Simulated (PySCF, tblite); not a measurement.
# C6H6GaN: geometry, infrared bands and NMR shifts

What infrared bands and NMR shifts should C6H6GaN (`C#[C][GaH-]([C]#C)[N+]#CC`) show?

Computed with tblite 0.8.0 and PySCF 2.14.0, with density-fitted response routines of our own, on a single molecule in the gas phase. Atoms count from 0, in the outputs and in this text.

### Step 1. The starting structure

14 atoms, charge 0, multiplicity 1; geometry from: force field or distance geometry start.

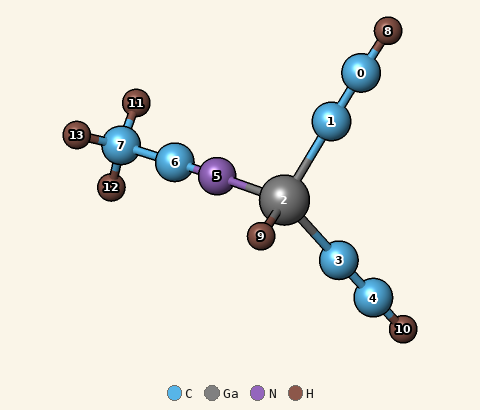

As it starts; carbon blue, gallium grey, nitrogen purple, hydrogen brown, atoms numbered.

### Step 2. Optimising the geometry with GFN2-xTB

What the job is given:

```
{"job": {"kind": "relax", "xc": "GFN2-xTB", "basis": "xTB"}, "charge": 0, "multiplicity": 1}
C     -0.915500    -3.363700     1.069200
C     -0.568400    -2.210500     1.270400
Ga     0.009500    -0.385300     1.650400
C     -1.551200     0.747600     2.097100
C     -2.509900     1.421500     2.412600
N      0.704200     0.277900     0.030400
C      1.153300     0.700800    -0.955000
C      1.716400     1.251600    -2.202400
H     -1.241700    -4.370700     0.903200
H      1.027000    -0.288000     2.860800
H     -3.354900     2.010100     2.652500
H      1.209100     0.738300    -3.040300
H      1.518100     2.356600    -2.215400
H      2.803400     1.113400    -2.275500
```

The run is started by

```console
> OMP_NUM_THREADS=1 python probes_run.py task.json out
```

The driver reads the jobs from task.json and runs them one after another.

Output:

```text
step      E/eV     max force
  0    -539.17264    2.471
  1    -539.26999    3.708
  2    -539.38305    2.018
  3    -539.42235    1.519
  4    -539.43443    1.463
  5    -539.46209    0.316
  6    -539.47625    0.312
  7    -539.48838    0.287
  8    -539.49368    0.296
  9    -539.49596    0.576
 10    -539.50156    0.186
 11    -539.50619    0.308
 12    -539.50879    0.203
 13    -539.51014    0.127
 14    -539.51193    0.204
 15    -539.51465    0.382
 16    -539.51761    0.388
 17    -539.51962    0.197
 18    -539.52056    0.070
 19    -539.52114    0.107
 20    -539.52188    0.151
 21    -539.52264    0.110
 22    -539.52330    0.078
 23    -539.52385    0.075
 24    -539.52440    0.115
 25    -539.52497    0.095
 26    -539.52549    0.103
 27    -539.52592    0.073
 28    -539.52626    0.088
 29    -539.52653    0.060
 30    -539.52681    0.065
 31    -539.52721    0.085
 32    -539.52786    0.170
 33    -539.52877    0.221
 34    -539.52984    0.184
 35    -539.53084    0.086
 36    -539.53151    0.066
 37    -539.53194    0.094
 38    -539.53217    0.075
 39    -539.53230    0.040
 40    -539.53241    0.028
 41    -539.53250    0.052
 42    -539.53258    0.051
 43    -539.53265    0.037
 44    -539.53269    0.016
 45    -539.53272    0.016
 46    -539.53275    0.025
 47    -539.53279    0.027
 48    -539.53286    0.031
 49    -539.53294    0.020
 50    -539.53301    0.019
 51    -539.53305    0.019
 52    -539.53309    0.025
 53    -539.53317    0.035
 54    -539.53331    0.039
 55    -539.53346    0.032
 56    -539.53359    0.039
 57    -539.53373    0.039
 58    -539.53392    0.036
 59    -539.53415    0.047
 60    -539.53435    0.043
 61    -539.53445    0.022
 62    -539.53450    0.016
 63    -539.53454    0.026
 64    -539.53460    0.035
 65    -539.53470    0.044
 66    -539.53486    0.047
 67    -539.53503    0.053
 68    -539.53518    0.037
 69    -539.53525    0.031
 70    -539.53527    0.028
 71    -539.53529    0.012
 72    -539.53531    0.018
 73    -539.53536    0.040
 74    -539.53542    0.050
 75    -539.53547    0.036
 76    -539.53551    0.022
 77    -539.53556    0.022
 78    -539.53562    0.045
 79    -539.53573    0.059
 80    -539.53586    0.050
 81    -539.53596    0.037
 82    -539.53604    0.024
 83    -539.53608    0.015
 84    -539.53610    0.015
 85    -539.53612    0.015
 86    -539.53615    0.015
 87    -539.53620    0.026
 88    -539.53626    0.034
 89    -539.53636    0.040
 90    -539.53652    0.042
 91    -539.53671    0.044
 92    -539.53691    0.033
 93    -539.53711    0.044
 94    -539.53727    0.061
 95    -539.53746    0.099
 96    -539.53778    0.067
 97    -539.53896    0.155
 98    -539.53937    0.120
 99    -539.53998    0.131
100    -539.54064    0.044
101    -539.54094    0.198
102    -539.54144    0.124
103    -539.54168    0.075
104    -539.54179    0.108
105    -539.54195    0.046
106    -539.54198    0.159
107    -539.54212    0.037
108    -539.54222    0.039
109    -539.54238    0.092
110    -539.54257    0.106
111    -539.54278    0.069
112    -539.54307    0.045
113    -539.54333    0.067
114    -539.54360    0.062
115    -539.54394    0.045
116    -539.54437    0.036
117    -539.54466    0.052
118    -539.54490    0.060
119    -539.54508    0.053
120    -539.54526    0.051
121    -539.54547    0.042
122    -539.54559    0.048
123    -539.54576    0.032
124    -539.54581    0.025
125    -539.54584    0.027
126    -539.54588    0.025
127    -539.54592    0.017
128    -539.54594    0.013
129    -539.54595    0.008
```

Along the way: (not every step is listed)

```
step  energy from step 0 (eV)  largest force (eV/Å)
   0                   0.0000                2.4706
   1                  -0.0974                3.7077
   2                  -0.2104                2.0181
   3                  -0.2497                1.5186
   4                  -0.2618                1.4633
   5                  -0.2894                0.3155
   6                  -0.3036                0.3119
   7                  -0.3157                0.2869
   8                  -0.3210                0.2964
  19                  -0.3485                0.1072
  30                  -0.3542                0.0650
  41                  -0.3599                0.0519
  52                  -0.3605                0.0249
  63                  -0.3619                0.0264
  74                  -0.3628                0.0504
  85                  -0.3635                0.0154
  96                  -0.3651                0.0675
 107                  -0.3695                0.0374
 118                  -0.3723                0.0602
 124                  -0.3732                0.0250
 125                  -0.3732                0.0270
 126                  -0.3732                0.0254
 127                  -0.3733                0.0169
 128                  -0.3733                0.0127
 129                  -0.3733                0.0081
```

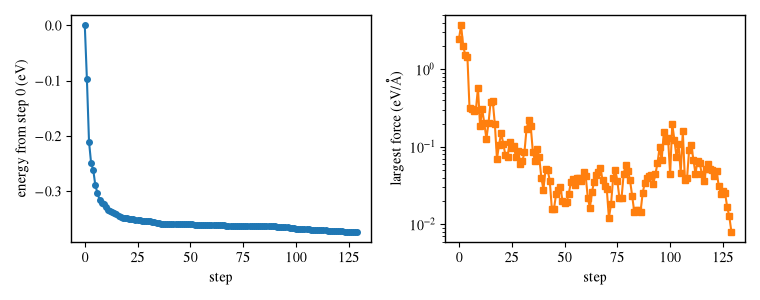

Energy and largest force along the relaxation.

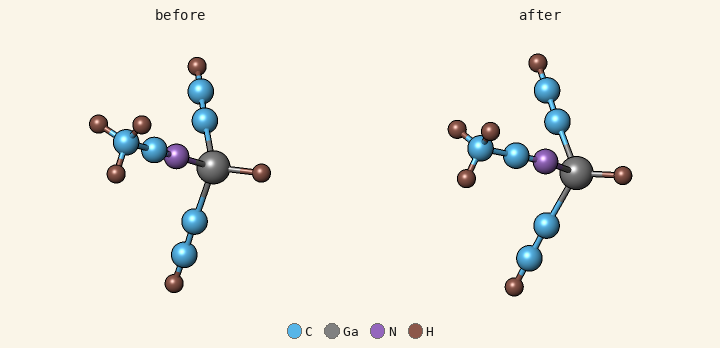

Before and after, at one scale.

Distances of close pairs at the start and the end, largest changes first:

```
  bond  before (Å)  after (Å)  change (Å)
Ga2–N5       1.883      2.060      +0.176
 C6–C7       1.475      1.423      -0.052
Ga2–H9       1.584      1.535      -0.049
C7–H12       1.123      1.090      -0.033
Ga2–C3       1.980      1.954      -0.026
C7–H11       1.106      1.090      -0.016
 N5–C6       1.163      1.147      -0.016
 C0–H8       1.071      1.056      -0.016
```

The end geometry stands in the next job.

### Step 3. Harmonic vibrations with GFN2-xTB

What the job is given:

```
{"job": {"kind": "ir", "xc": "GFN2-xTB", "basis": "xTB"}, "charge": 0, "multiplicity": 1}
C     -0.709170    -3.277436     0.715366
C     -0.425999    -2.194266     1.170903
Ga    -0.007826    -0.479262     2.008221
C     -1.428406     0.862207     2.009260
C     -2.330958     1.664067     2.065438
N      1.048263     0.304381     0.423232
C      1.184997     0.656858    -0.659504
C      1.384575     1.102722    -1.996363
H     -0.952064    -4.222052     0.310931
H      1.054926    -0.434802     3.115622
H     -3.116215     2.368608     2.110232
H      0.822765     0.461422    -2.675537
H      1.030111     2.129030    -2.092589
H      2.444322     1.058050    -2.247353
```

Output:

```text
mode    cm-1     km/mol
  1     -23.5      0.02
  2      21.1      4.33
  3      34.7      3.69
  4      59.5      0.20
  5      93.7      1.34
  6     101.0      1.97
  7     156.5      0.89
  8     194.9      5.59
  9     202.9      3.66
 10     223.1     56.64
 11     255.6     53.19
 12     365.2      1.95
 13     368.3      1.51
 14     420.7     32.31
 15     474.1     89.67
 16     492.2    167.72
 17     590.0    196.18
 18     673.5     12.20
 19     674.0     44.70
 20     676.4     43.63
 21     677.3     71.47
 22     984.3     16.92
 23     986.6     18.50
 24    1012.1     14.18
 25    1355.7     49.25
 26    1390.2     18.35
 27    1392.2     20.85
 28    1781.9    348.58
 29    2138.1     19.44
 30    2138.9     34.53
 31    2374.1    270.66
 32    3014.1      0.55
 33    3014.5      0.32
 34    3016.7      1.68
 35    3308.9     10.45
 36    3309.7     12.29
```

The strongest bands and the atoms that carry them (share of the mass-weighted mode):

```
cm⁻¹  km/mol                                atoms
 223    56.6           C1 31 %, C3 30 %, Ga2 21 %
 256    53.2                     C1 41 %, C3 41 %
 474    89.7  Ga2 34 %, C0 17 %, C4 17 %, C1 14 %
 492   167.7                              H9 93 %
 590   196.2                              H9 89 %
 677    71.5           H10 56 %, H8 25 %, C4 12 %
1782   348.6                              H9 99 %
2374   270.7                     C6 61 %, N5 38 %
```

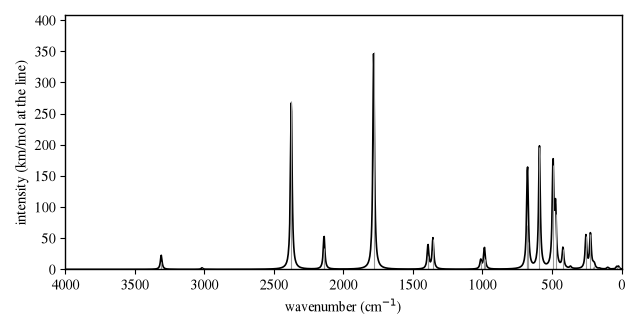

The infrared spectrum from these modes, unscaled. Lines are broadened to a width of 14 cm⁻¹ (Lorentzian).

### Step 4. Shielding tensors: PBE0/pcSseg-1

The job, as its differences from that of step 3:

```diff
@@ -1,2 +1,2 @@
-{"job": {"kind": "ir", "xc": "GFN2-xTB", "basis": "xTB"}, "charge": 0, "multiplicity": 1}
+{"job": {"kind": "nmr", "xc": "PBE0", "basis": "pcSseg-1"}, "charge": 0, "multiplicity": 1}
 C     -0.709170    -3.277436     0.715366
```

Method: GIAO PBE0/pcSseg-1 NMR shielding, non-relativistic, gas phase.

Output:

```text
coarse grid: 58448 points
cycle   1  E = -2210.7192656236  dE =  3.709e-01  |g| = 1.124e+00  |ddm| = 3.780e+00
cycle   2  E = -2210.5691879910  dE =  1.501e-01  |g| = 1.453e+00  |ddm| = 1.753e+00
cycle   3  E = -2210.8433408207  dE = -2.742e-01  |g| = 3.927e-01  |ddm| = 1.067e+00
cycle   4  E = -2210.8748138751  dE = -3.147e-02  |g| = 1.025e-01  |ddm| = 2.678e-01
cycle   5  E = -2210.8766261515  dE = -1.812e-03  |g| = 2.730e-02  |ddm| = 7.927e-02
cycle   6  E = -2210.8767744373  dE = -1.483e-04  |g| = 1.163e-02  |ddm| = 2.427e-02
cycle   7  E = -2210.8768041115  dE = -2.967e-05  |g| = 2.572e-03  |ddm| = 8.661e-03
cycle   8  E = -2210.8768058790  dE = -1.768e-06  |g| = 3.822e-04  |ddm| = 2.285e-03
final grid: 123768 points
cycle   9  E = -2210.8767738407  dE =  5.034e-08  |g| = 6.976e-04  |ddm| = 1.862e-03
cycle  10  E = -2210.8767732664  dE =  5.743e-07  |g| = 1.697e-03  |ddm| = 1.549e-03
cycle  11  E = -2210.8767739619  dE = -6.956e-07  |g| = 1.100e-04  |ddm| = 1.067e-03
cycle  12  E = -2210.8767739650  dE = -3.105e-09  |g| = 1.687e-05  |ddm| = 9.647e-05
cycle  13  E = -2210.8767739651  dE = -3.365e-11  |g| = 9.390e-06  |ddm| = 1.434e-05
converged SCF energy = -2210.8767739651

GIAO shielding tensors (ppm)
atom      isotropic    diamagn.    paramagn.     s11        s22        s33       span
  0 C       87.719     261.209    -173.490      1.756      2.025    259.377    257.621
  1 C       87.515     263.786    -176.271    -14.734    -12.338    289.617    304.351
  2 Ga    1560.714    2634.788   -1074.074   1463.237   1554.092   1664.813    201.575
  3 C       87.319     263.774    -176.455    -15.318    -12.312    289.586    304.905
  4 C       87.807     261.076    -173.268      1.805      2.352    259.265    257.461
  5 N       21.327     339.309    -317.982   -133.980   -126.421    324.382    458.362
  6 C       57.291     270.860    -213.569    -54.507    -47.382    273.761    328.268
  7 C      186.109     250.101     -63.992    177.553    178.129    202.645     25.091
  8 H       30.175      33.696      -3.521     24.730     24.796     41.000     16.270
  9 H       27.817      26.469       1.348     21.738     22.299     39.414     17.676
 10 H       30.175      33.620      -3.445     24.737     24.797     40.991     16.255
 11 H       29.273      29.774      -0.501     24.255     27.653     35.911     11.656
 12 H       29.317      27.913       1.404     24.274     27.373     36.304     12.030
 13 H       29.396      25.757       3.639     24.405     26.871     36.911     12.506
```

Run time: 68 s. Hardware: 1 thread of Arm Neoverse N1, shared host; peak memory 0.78 GiB.

Shifts follow as δ = σ(reference) − σ, with reference shieldings (ppm) from runs at the same level and on the same kind of geometry: ¹H TMS 31.72, ¹³C TMS 186.9, ¹⁵N NH3 267.7. The references are single molecules in the gas phase, so shifts against H2O, NH3, PH3, H3PO4 or CFCl3 are not on the usual liquid scales and can be off by tens of ppm. Atoms listed in one row are averaged.

```
        atoms                                 environment  σ (ppm)  δ (ppm)
           C6                       nitrilium-type carbon     57.3    129.6
       C1, C3                               alkyne carbon     87.4     99.5
       C0, C4                      terminal alkyne carbon     87.8     99.2
           C7                methyl carbon α to a nitrile    186.1      0.8
           H9           hydrogen on a Ga bonded to 2 C, N    27.82     3.90
H11, H12, H13  hydrogen on a methyl carbon α to a nitrile    29.33     2.39
      H8, H10        hydrogen on a terminal alkyne carbon    30.18     1.54
          Ga2                      Ga bonded to 2 C, N, H     1561        –
           N5            donor nitrogen of a Lewis adduct     21.3    246.4
```

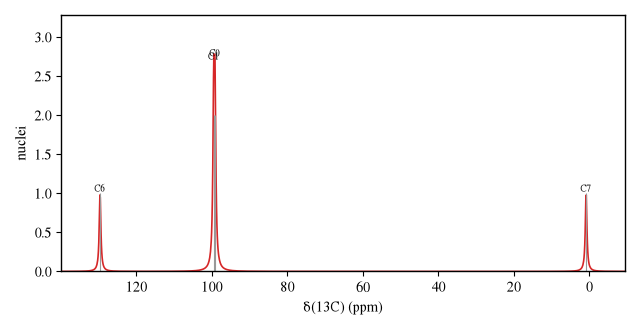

¹³C lines at the computed shifts, without couplings. Lines are broadened to a width of 0.52 ppm (Lorentzian).

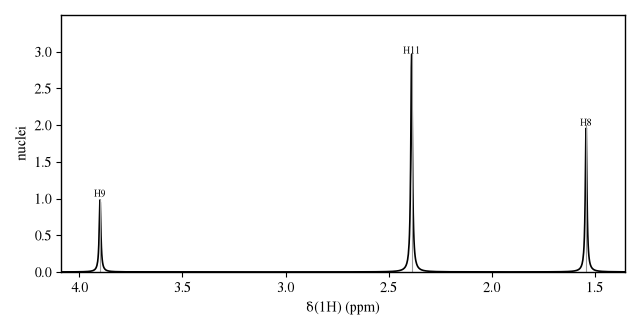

¹H lines at the computed shifts, without couplings. Lines are broadened to a width of 0.01 ppm (Lorentzian).

Charges from the same density, by scheme (e):

```
 atoms  Mulliken    IAO  Hirshfeld  ESP fit
C0, C4     -0.28  -0.24      -0.13    -0.33
C1, C3     -0.22  -0.31      -0.22    -0.34
   Ga2      0.93   0.60       0.37     0.85
    N5     -0.47  -0.15      -0.09    -0.43
    C6      0.23   0.27       0.19     0.55
    C7     -0.19  -0.46      -0.06    -0.58
```

Mulliken charges:

C0 -0.28; C1 -0.22; Ga2 0.93; C3 -0.22; C4 -0.28; N5 -0.47; C6 0.23; C7 -0.19; H8 0.06; H9 -0.17; H10 0.06; H11 0.19; H12 0.19; H13 0.19

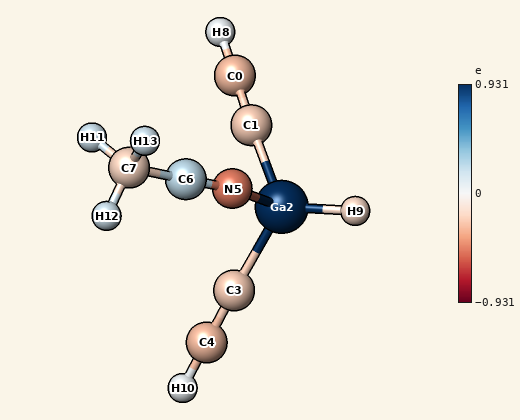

Mulliken charges, as colours on the atoms.

Mayer bond orders: C0–C1 2.67, C1–Ga2 0.72, Ga2–C3 0.72, C3–C4 2.67, Ga2–N5 0.25, N5–C6 2.76, C6–C7 1.07.

The fields below are evaluated on a grid from the run's orbitals.

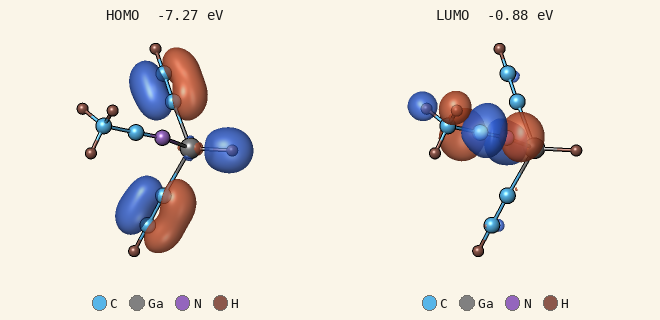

Frontier orbitals at PBE0/pcSseg-1; each surface holds 70 % of the orbital's density, blue and red mark the sign.

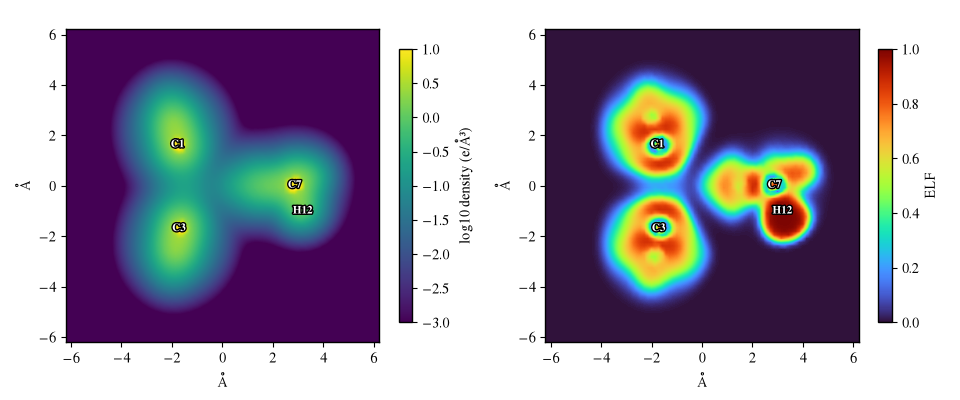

Density (left) and ELF (right) in a plane through or near 4 of the atoms.

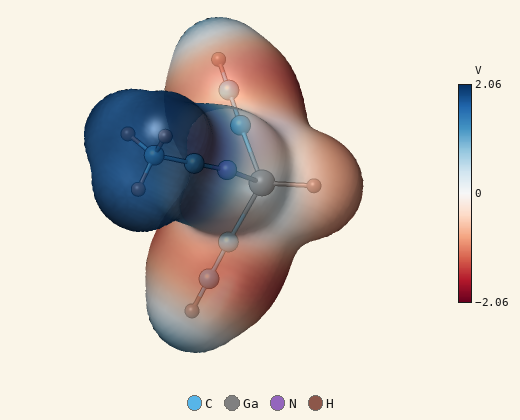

The potential that a unit positive charge feels on the 0.002 e/bohr³ surface, from -1.51 V near C3 to 2.06 V near H13.

### Step 5. Results

```
                                                               quantity                       value
                              strongest single infrared mode (GFN2-xTB)       1782 cm⁻¹, 349 km/mol
                                           zero-point energy (GFN2-xTB)               54.3 kcal/mol
¹³C shifts against TMS (PBE0/pcSseg-1, means over atoms taken as alike)  129.6, 99.5, 99.2, 0.8 ppm
 ¹H shifts against TMS (PBE0/pcSseg-1, means over atoms taken as alike)        3.90, 2.39, 1.54 ppm
                                 ¹⁵N shifts against NH3 (PBE0/pcSseg-1)                   246.4 ppm
                                       shieldings of Ga (PBE0/pcSseg-1)              Ga2 1560.7 ppm
                                  surface potential, least and greatest          -1.51 V and 2.06 V
```

Over 129 steps the energy fell by 0.373 eV; of the close pairs, Ga2–N5 changed most, 1.883 to 2.060 Å. The lowest mode is imaginary (24i cm⁻¹), so the xTB geometry is not a minimum. The strongest single mode, at 1782 cm⁻¹, moves mainly H9. GFN2-xTB is a fitted tight-binding method: band positions and strengths are rough. Its intensities can rank the bands wrongly. At PBE0/pcSseg-1: Shielding is most anisotropic at N5 (span 458 ppm, paramagnetic term -318 ppm). By nearest atom (PBE0/pcSseg-1), the HOMO sits on 4 C atoms about 19 % each; H9 15 % and the LUMO on C6 38 %; N5 30 %. Spin-orbit coupling is left out, which matters for shieldings and couplings at and beside the heavy atoms.
